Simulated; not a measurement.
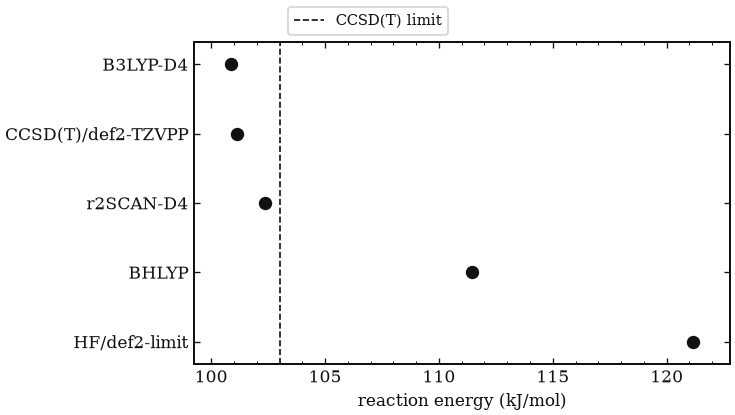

Electronic reaction energy of CH₅ClOSSi (CO[SiH](S)Cl) + SiH₄ ([SiH4]) → CH₈OSSi₂ (CO[SiH]([SiH3])S) + HCl (Cl) (SMILES in brackets) at several levels (functionals in def2-TZVPP unless a basis is named), isolated molecules at PBE0-D4 triple-zeta geometries, minima by their frequencies, no zero-point or thermal terms. The line is frozen-core CCSD(T) at the basis limit (MP2 extrapolated from triple and quadruple zeta, plus CCSD(T) less MP2 in a smaller set). No dispersion term is added to BHLYP. The distance of CCSD(T)/def2-TZVPP to the limit includes basis error.

What range do the values span, the line included?

Answer. From 100.9 kJ/mol (B3LYP-D4) to 121.2 kJ/mol (HF/def2-limit).

Give the values.

Answer.
| level | kJ/mol | less CCSD(T) limit |
| --- | --- | --- |
| B3LYP-D4 | 100.9 | −2.1 |
| CCSD(T)/def2-TZVPP | 101.1 | −1.9 |
| r2SCAN-D4 | 102.4 | −0.6 |
| BHLYP | 111.4 | 8.4 |
| HF/def2-limit | 121.2 | 18.2 |
| CCSD(T) limit | 103.0 | 0.0 |

Known limits of this run: one conformer of each flexible molecule.
